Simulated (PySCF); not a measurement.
# NiCl₃: ligand-field states

Aim: compute the ligand-field states of NiCl₃.

Programs: PySCF 2.14.0, with routines of our own; each step states its level. All values are computed. Atoms count from 0.

## (1) The system as given

4 atoms, charge 0, states of the metal's open shell are computed; geometry from: model start, shaken.

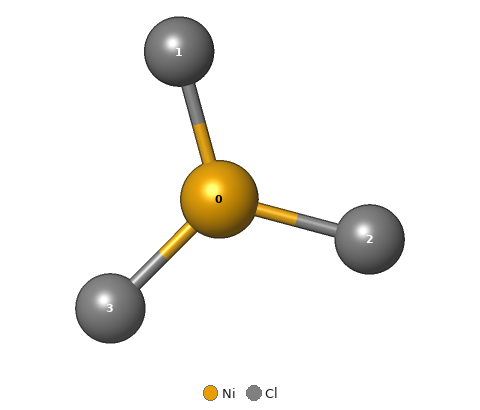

The starting geometry (nickel amber, chlorine grey); sticks join atoms by distance alone.

## (2) Geometry optimisation at PBE0-D3(BJ)/def2-TZVP

Job settings and geometry (Å):

```
{"job": {"xc": "PBE0", "basis": "def2-TZVP", "d3": "d3bj", "grid": 1, "maxiter": 45, "kind": "geom"}, "charge": 0, "metal": "Ni", "open_shell": "d7"}
Ni     0.000020     0.004480    -0.004110
Cl     2.116640    -0.006820    -0.014870
Cl    -1.064100     1.864740    -0.007380
Cl    -1.074310    -1.837290     0.005350
```

Run with:

```bash
> OMP_NUM_THREADS=1 python lf_run.py task.json out
```

This one command runs all jobs of the session in turn.

Standard output:

```text
step   0  E = -2888.34895197  max force = 0.013006
step   1  E = -2888.35087532  max force = 0.006568
step   2  E = -2888.35134327  max force = 0.003754
step   3  E = -2888.35143696  max force = 0.001234
step   4  E = -2888.35143518  max force = 0.000512
step   5  E = -2888.35143303  max force = 0.000220
optimisation converged
```

It took 2.4 min on 1 thread of Arm Neoverse V2, shared host; peak memory 0.52 GiB.

Along the way:

| step | energy from step 0 (eV) | largest force component (eV/Å) |
| --- | --- | --- |
| 0 | 0.0000 | 0.6688 |
| 1 | -0.0523 | 0.3377 |
| 2 | -0.0651 | 0.1930 |
| 3 | -0.0676 | 0.0635 |
| 4 | -0.0676 | 0.0263 |
| 5 | -0.0675 | 0.0113 |

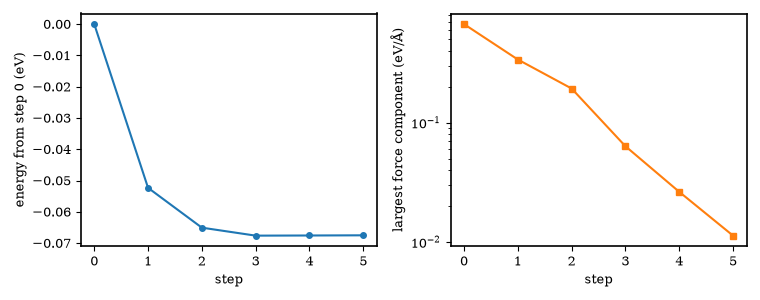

Energy and largest force along the relaxation.

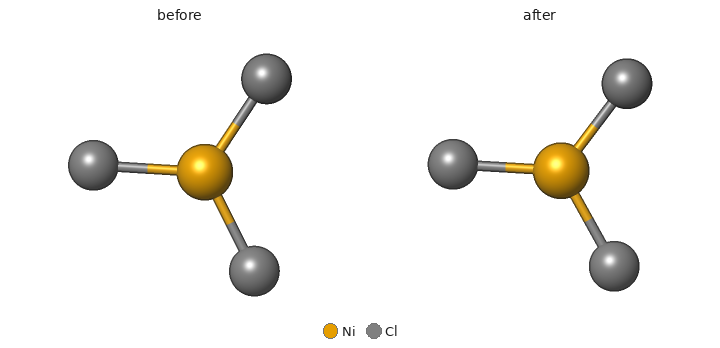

The geometry before (left) and after (right).

Distances of close pairs at the start and the end, largest changes first:

| bond | before (Å) | after (Å) | change (Å) |
| --- | --- | --- | --- |
| Ni0–Cl3 | 2.132 | 2.069 | -0.063 |
| Ni0–Cl2 | 2.143 | 2.090 | -0.053 |
| Ni0–Cl1 | 2.117 | 2.091 | -0.026 |

Where it ended (Å):

```xyz
4
Cl3Ni
Ni   -0.0374   -0.0351   -0.0054
Cl    2.0522    0.0431   -0.0195
Cl   -0.9593    1.8410   -0.0123
Cl   -1.0772   -1.8238    0.0162
```

| at the end point | value |
| --- | --- |
| point group (found at 0.08 Å tolerance) | C2v |
| rotational constants (GHz, main isotopes) | 2.351, 2.105, 1.110 |
| dipole moment (D) | 0.48 |
| ⟨S²⟩ | 3.764 |

## (3) Ligand-field states: state-averaged CASSCF

Job settings and geometry (Å):

```
{"job": {"kind": "lf", "basis": {"metal": "x2c-TZVPall", "ligand": "x2c-SVPall"}, "nevpt": true}, "charge": 0, "metal": "Ni", "open_shell": "d7"}
Ni     0.000000     0.000000     0.000000
Cl     2.087863    -0.108955     0.000000
Cl    -0.949555    -1.862629     0.000000
Cl    -1.034553     1.791878    -0.000000
```

With the program's defaults for keys left out, this is: state-averaged CASSCF of the metal d shell, SC-NEVPT2 on the averaged canonical orbitals, state-interaction spin-orbit coupling.

Standard output:

```text
basis functions 102, electrons 79, active (7e, 5o)
stage 1: DIIS on the effective Fock matrix, level shift 0.30
cycle   1  E = -2894.4072537364  dE = -2.894e+03  max|g| = 3.611e+00
cycle   2  E = -2898.6557903819  dE = -4.249e+00  max|g| = 2.250e+00
cycle   3  E = -2900.0079005405  dE = -1.352e+00  max|g| = 2.166e+00
cycle   4  E = -2900.7983615685  dE = -7.905e-01  max|g| = 3.704e-01
cycle   5  E = -2901.0085866073  dE = -2.102e-01  max|g| = 4.787e-01
cycle   6  E = -2900.7156033531  dE =  2.930e-01  max|g| = 4.771e-01
cycle   7  E = -2900.1500407659  dE =  5.656e-01  max|g| = 1.028e+00
cycle   8  E = -2900.0878852092  dE =  6.216e-02  max|g| = 1.097e+00
cycle   9  E = -2900.0943075252  dE = -6.422e-03  max|g| = 1.075e+00
cycle  10  E = -2900.0354302364  dE =  5.888e-02  max|g| = 1.114e+00
cycle  11  E = -2899.9876580518  dE =  4.777e-02  max|g| = 1.152e+00
cycle  12  E = -2900.0735455103  dE = -8.589e-02  max|g| = 1.089e+00
cycle  13  E = -2900.1439696270  dE = -7.042e-02  max|g| = 1.045e+00
cycle  14  E = -2900.2415267486  dE = -9.756e-02  max|g| = 9.775e-01
cycle  15  E = -2900.2552122461  dE = -1.369e-02  max|g| = 9.717e-01
stage 2: quasi-Newton rotations from the point of smallest gradient
cycle  17  E = -2900.9641408806  dE = -1.658e-01  max|g| = 3.132e-01
cycle  18  E = -2901.1363746241  dE = -1.722e-01  max|g| = 1.181e-01
cycle  20  E = -2901.2374638043  dE = -1.011e-01  max|g| = 7.742e-02
cycle  21  E = -2901.2418467106  dE = -4.383e-03  max|g| = 1.102e-01
cycle  24  E = -2901.2612918769  dE = -1.945e-02  max|g| = 3.615e-02
cycle  25  E = -2901.2655588441  dE = -4.267e-03  max|g| = 2.412e-02
cycle  26  E = -2901.2659647674  dE = -4.059e-04  max|g| = 3.745e-03
cycle  27  E = -2901.2660116867  dE = -4.692e-05  max|g| = 1.813e-03
cycle  28  E = -2901.2660160937  dE = -4.407e-06  max|g| = 2.069e-04
cycle  29  E = -2901.2660162287  dE = -1.350e-07  max|g| = 6.615e-05
cycle  30  E = -2901.2660162491  dE = -2.036e-08  max|g| = 1.934e-05
cycle  31  E = -2901.2660162506  dE = -1.572e-09  max|g| = 1.145e-05
cycle  32  E = -2901.2660162510  dE = -3.351e-10  max|g| = 2.972e-06
converged average energy = -2901.2660162510

 mult deg   label        CASSCF/cm-1   NEVPT2/cm-1
   4   1   4A2                 0.0           0.0
   4   1   4B1              -123.7         416.1
   4   1   4B2             -1823.4        1006.7
   4   1   4A1              3536.8        6876.4
   4   1   4B2              4614.6        8943.7
   2   1   2A2             16792.3       12018.1
   2   1   2B1             16596.1       12132.8
   2   1   2B1             15922.9       12930.0
   2   1   2A2             16391.1       13252.5
   2   1   2A1             17431.7       13333.7
   2   1   2A1             14362.0       14264.0
   4   1   4A2              6155.1       14594.8
   4   1   4B1              6494.9       14781.1
   2   1   2B2             14696.8       15273.7
   2   1   2B2             18386.7       15484.8
   2   1   2B1             19232.1       16483.3
   2   1   2A2             19100.5       16774.6
   2   1   2A2             20764.8       18935.2
   2   1   2B1             20712.7       19369.6
   2   1   2A1             18662.7       20067.1
   4   1   4A2             17975.8       20426.1
   4   1   4B1             18300.4       20653.5
   2   1   2B2             22072.0       20724.0
   2   1   2A1             27113.9       23337.9
   2   1   2B2             27270.4       25191.0
   2   1   2A1             24653.4       26275.5
   2   1   2B2             24664.6       26456.9
   2   1   2A1             26101.4       27782.3
   2   1   2A2             27196.8       32918.7
   2   1   2B1             27862.8       33775.7
   2   1   2B1             29974.0       33997.8
   2   1   2B2             30178.9       34098.8
   2   1   2A2             29757.9       34199.1
   2   1   2B2             29715.5       35302.3
   2   1   2A2             31266.0       36096.0
   2   1   2B1             31578.3       36299.1
   2   1   2A1             30548.2       38829.9
   2   1   2A2             40242.1       40051.6
   4   1   4B2             30168.9       40157.4
   2   1   2B1             40963.9       40294.2
   2   1   2B2             45496.9       46288.7
   2   1   2A1             45294.5       46579.7
   2   1   2A2             47351.7       49874.1
   2   1   2B1             47682.2       50611.8
   2   1   2B2             49245.2       55252.2
   2   1   2B2             63388.7       59068.5
   2   1   2A1             63693.1       59637.0
   2   1   2A1             75245.9       71708.4
   2   1   2B1             73122.5       73300.4
   2   1   2A2             73949.8       74308.4

spin-orbit levels / cm-1
      0.00  x2  4A2 0.76 4B2 0.22
    189.85  x2  4A2 0.63 4B1 0.24 4B2 0.12
    341.52  x2  4B1 0.66 4B2 0.17 4A2 0.16
    898.02  x2  4B1 0.74 4A2 0.23 4B2 0.03
   1724.64  x2  4B2 0.81 4B1 0.10 4A2 0.09
   2085.22  x2  4B2 0.65 4B1 0.23 4A2 0.12
   7108.37  x2  4A1 0.92 4B2 0.06
   7287.08  x2  4A1 0.97
   9330.07  x2  4B2 0.96
   9454.32  x2  4B2 0.91 4A1 0.07
  12221.91  x2  2A2 0.63 2B1 0.35
  12541.40  x2  2B1 0.56 2A2 0.28 2B2 0.07
  13020.67  x2  2B1 0.60 2A1 0.21 2A2 0.14
  13274.05  x2  2A2 0.42 2A1 0.22 2B1 0.14
  14017.67  x2  4A2 0.34 4B1 0.25 2A1 0.17
  14060.93  x2  2A1 0.47 2A2 0.27 4B1 0.09
  14784.99  x2  4A2 0.50 4B1 0.27 2A2 0.07
  15434.50  x2  4A2 0.40 2A1 0.39 4B1 0.10
  15485.62  x2  4B1 0.61 2A1 0.22 4A2 0.12
  15845.09  x2  2B2 0.48 4B1 0.20 4A2 0.17
  16014.23  x2  4B1 0.33 2B2 0.30 4A2 0.28
  16193.27  x2  2B2 0.81 4B1 0.08 4A2 0.04
  16805.80  x2  2B1 0.60 2A2 0.19 2B2 0.15
  17315.75  x2  2A2 0.68 2B1 0.24 2A1 0.04
  19331.61  x2  2A2 0.87 4B1 0.05 2B1 0.03
  19716.72  x2  2B1 0.76 4A2 0.14 2A2 0.03
  20077.88  x2  2B2 0.48 2A1 0.17 4A2 0.17
  20640.97  x2  4A2 0.53 2A1 0.42
  20770.86  x2  4B1 0.55 2A1 0.24 4A2 0.16
  21016.48  x2  4A2 0.60 4B1 0.29 2B1 0.09
```

Wall time 5.9 s (1 thread of Arm Neoverse V2, shared host); peak memory 0.38 GiB.

Warnings kept with the result: strongly covalent, metal-shell active space is small for this complex; spin Hamiltonian not valid, low-lying orbital states.

Key values:

| quantity | value |
| --- | --- |
| spin-orbit constant ζ | 606 cm⁻¹ |

Powder susceptibility:

| T (K) | χT (cm³ K/mol) | μ(eff) |
| --- | --- | --- |
| 2 | 2.773 | 4.71 |
| 5 | 2.796 | 4.73 |
| 10 | 2.834 | 4.76 |
| 20 | 2.910 | 4.82 |
| 30 | 2.987 | 4.89 |
| 50 | 3.131 | 5.00 |
| 75 | 3.278 | 5.12 |
| 100 | 3.380 | 5.20 |
| 150 | 3.497 | 5.29 |
| 200 | 3.551 | 5.33 |
| 250 | 3.578 | 5.35 |
| 300 | 3.591 | 5.36 |

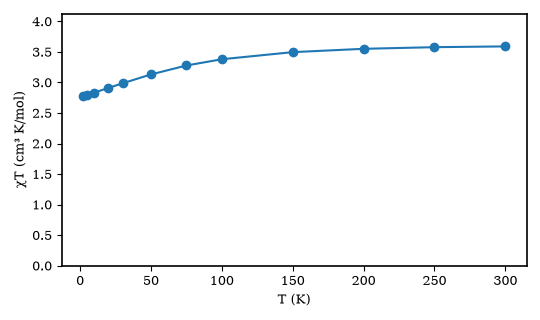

χT against temperature.

The fields below are evaluated on a grid from the run's orbitals.

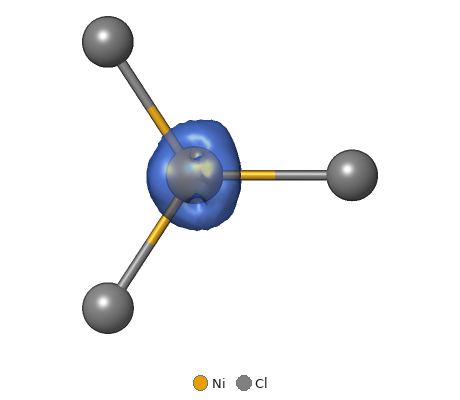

Spin density at ±0.4 e/Å³ (alpha excess blue, beta excess red).

In these pictures sticks join atoms by distance alone, so bonds to metals can be missing or extra.

## (4) Ligand-field states: state-averaged CASSCF (basis x2c-TZVPall)

Job settings and geometry (Å):

```
{"job": {"kind": "lf", "basis": "x2c-TZVPall", "nevpt": true}, "charge": 0, "metal": "Ni", "open_shell": "d7"}
Ni     0.000000     0.000000     0.000000
Cl     2.087863    -0.108955     0.000000
Cl    -0.949555    -1.862629     0.000000
Cl    -1.034553     1.791878    -0.000000
```

Level: state-averaged CASSCF of the metal d shell, SC-NEVPT2 on the averaged canonical orbitals, state-interaction spin-orbit coupling.

Standard output:

```text
basis functions 159, electrons 79, active (7e, 5o)
stage 1: DIIS on the effective Fock matrix, level shift 0.30
cycle   1  E = -2895.0049071761  dE = -2.895e+03  max|g| = 3.515e+00
cycle   2  E = -2899.1763641078  dE = -4.171e+00  max|g| = 2.292e+00
cycle   3  E = -2900.4678432985  dE = -1.291e+00  max|g| = 2.160e+00
cycle   4  E = -2901.2740891315  dE = -8.062e-01  max|g| = 3.948e-01
cycle   5  E = -2901.4974069152  dE = -2.233e-01  max|g| = 4.207e-01
cycle   6  E = -2901.1774882058  dE =  3.199e-01  max|g| = 4.580e-01
cycle   7  E = -2900.7866631070  dE =  3.908e-01  max|g| = 1.000e+00
cycle   8  E = -2900.7176026117  dE =  6.906e-02  max|g| = 1.073e+00
cycle   9  E = -2900.5417495306  dE =  1.759e-01  max|g| = 1.181e+00
cycle  10  E = -2900.5565447479  dE = -1.480e-02  max|g| = 1.165e+00
cycle  11  E = -2900.6220704290  dE = -6.553e-02  max|g| = 1.116e+00
cycle  12  E = -2900.7064466014  dE = -8.438e-02  max|g| = 1.054e+00
cycle  13  E = -2900.7818075123  dE = -7.536e-02  max|g| = 9.975e-01
cycle  14  E = -2900.8637397238  dE = -8.193e-02  max|g| = 9.340e-01
cycle  15  E = -2900.9276247982  dE = -6.389e-02  max|g| = 8.790e-01
stage 2: quasi-Newton rotations from the point of smallest gradient
cycle  17  E = -2901.4668548705  dE = -1.928e-01  max|g| = 2.856e-01
cycle  18  E = -2901.6468970133  dE = -1.800e-01  max|g| = 1.195e-01
cycle  20  E = -2901.7507095228  dE = -1.038e-01  max|g| = 6.316e-02
cycle  21  E = -2901.7738267113  dE = -2.312e-02  max|g| = 9.397e-02
cycle  24  E = -2901.7843444417  dE = -1.052e-02  max|g| = 2.488e-02
cycle  25  E = -2901.7858464997  dE = -1.502e-03  max|g| = 1.029e-02
cycle  26  E = -2901.7859600625  dE = -1.136e-04  max|g| = 2.729e-03
cycle  27  E = -2901.7859804041  dE = -2.034e-05  max|g| = 9.992e-04
cycle  28  E = -2901.7859832907  dE = -2.887e-06  max|g| = 2.483e-04
cycle  29  E = -2901.7859834992  dE = -2.086e-07  max|g| = 7.935e-05
cycle  30  E = -2901.7859835280  dE = -2.878e-08  max|g| = 1.903e-05
cycle  31  E = -2901.7859835295  dE = -1.466e-09  max|g| = 5.860e-06
converged average energy = -2901.7859835295

 mult deg   label        CASSCF/cm-1   NEVPT2/cm-1
   4   1   4A2                 0.0           0.0
   4   1   4B1              -121.7         411.8
   4   1   4B2             -1754.8         756.9
   4   1   4A1              3599.0        6883.6
   4   1   4B2              4675.5        8916.4
   2   1   2A2             16949.8       12342.7
   2   1   2B1             16763.7       12455.4
   2   1   2B1             16098.5       13050.3
   2   1   2A2             16569.0       13377.3
   2   1   2A1             17581.1       13508.6
   4   1   4A2              6215.2       14150.2
   2   1   2A1             14602.0       14155.3
   4   1   4B1              6546.8       14330.3
   2   1   2B2             14932.3       15150.8
   2   1   2B2             18531.0       15612.6
   2   1   2B1             19405.6       16621.5
   2   1   2A2             19289.4       16907.7
   2   1   2A2             20976.3       19072.9
   2   1   2B1             20923.7       19501.8
   2   1   2A1             18903.7       19925.4
   4   1   4A2             18119.1       20234.6
   4   1   4B1             18469.9       20482.4
   2   1   2B2             22310.6       20598.3
   2   1   2A1             27364.1       23708.6
   2   1   2B2             27507.7       25461.2
   2   2   2H              24893.1       26433.9
   2   1   2A1             26366.9       27789.7
   2   1   2A2             27418.3       32611.3
   2   1   2B1             28079.6       33462.7
   2   1   2B2             30443.5       33846.4
   2   1   2B1             30224.5       33885.5
   2   1   2A2             29990.4       34074.1
   2   1   2B2             29926.6       35128.1
   2   1   2A2             31504.6       35739.0
   2   1   2B1             31839.7       35970.9
   2   1   2A1             30722.3       38353.4
   4   1   4B2             30384.9       39712.2
   2   1   2A2             40627.1       39985.7
   2   1   2B1             41325.8       40204.1
   2   1   2B2             45816.7       46180.7
   2   1   2A1             45605.7       46422.9
   2   1   2A2             47747.6       49900.5
   2   1   2B1             48090.8       50652.3
   2   1   2B2             49589.6       54973.0
   2   1   2B2             63880.8       59074.6
   2   1   2A1             64179.6       59641.7
   2   1   2A1             75811.1       71805.9
   2   1   2B1             73462.1       72866.1
   2   1   2A2             74330.9       73923.2

spin-orbit levels / cm-1
      0.00  x2  4A2 0.68 4B2 0.29
    210.50  x2  4A2 0.46 4B1 0.31 4B2 0.22
    366.85  x2  4B1 0.53 4A2 0.35 4B2 0.11
    952.91  x2  4B1 0.71 4A2 0.25 4B2 0.04
   1597.99  x2  4B2 0.74 4B1 0.14 4A2 0.11
   2000.21  x2  4B2 0.58 4B1 0.28 4A2 0.14
   7176.92  x2  4A1 0.91 4B2 0.07
   7358.95  x2  4A1 0.97
   9370.02  x2  4B2 0.96
   9499.03  x2  4B2 0.91 4A1 0.07
  12606.30  x2  2A2 0.66 2B1 0.31
  12821.23  x2  2B1 0.50 2A2 0.19 2B2 0.09
  13200.87  x2  2B1 0.65 2A1 0.14 2A2 0.07
  13336.12  x2  2A2 0.39 2A1 0.18 2A1 0.11
  13815.02  x2  4A2 0.36 4B1 0.29 2A2 0.14
  14266.63  x2  2A1 0.66 2A2 0.15 2B1 0.09
  14505.88  x2  4A2 0.54 4B1 0.27 2A2 0.10
  15098.88  x2  4B1 0.61 4A2 0.36
  15396.62  x2  2A1 0.65 2A2 0.11 4A2 0.08
  15572.36  x2  4B1 0.54 4A2 0.42
  16117.11  x2  2B2 0.75 2B1 0.09 2A2 0.06
  16134.85  x2  2B2 0.83 4B1 0.04 4A2 0.04
  17000.64  x2  2B1 0.60 2A2 0.20 2B2 0.16
  17508.28  x2  2A2 0.68 2B1 0.24 2A1 0.04
  19515.21  x2  2A2 0.85 4B1 0.08 2B1 0.03
  19828.71  x2  2B1 0.55 4A2 0.25 2B2 0.07
  20028.28  x2  2B2 0.41 2B1 0.20 4A2 0.15
  20544.29  x2  4A2 0.57 2A1 0.33 4B1 0.06
  20678.23  x2  4B1 0.52 2A1 0.34 4A2 0.10
  20939.66  x2  4A2 0.55 4B1 0.29 2B1 0.14
```

Run time: 9.8 s. Hardware: 1 thread of Arm Neoverse V2, shared host; peak memory 0.45 GiB.

Warnings kept with the result: strongly covalent, metal-shell active space is small for this complex; spin Hamiltonian not valid, low-lying orbital states.

From this job:

| quantity | value |
| --- | --- |
| spin-orbit constant ζ | 609 cm⁻¹ |

Powder susceptibility:

| T (K) | χT (cm³ K/mol) | μ(eff) |
| --- | --- | --- |
| 2 | 2.895 | 4.81 |
| 20 | 3.029 | 4.92 |
| 100 | 3.523 | 5.31 |
| 300 | 3.773 | 5.49 |

[end of part 1 of 2]
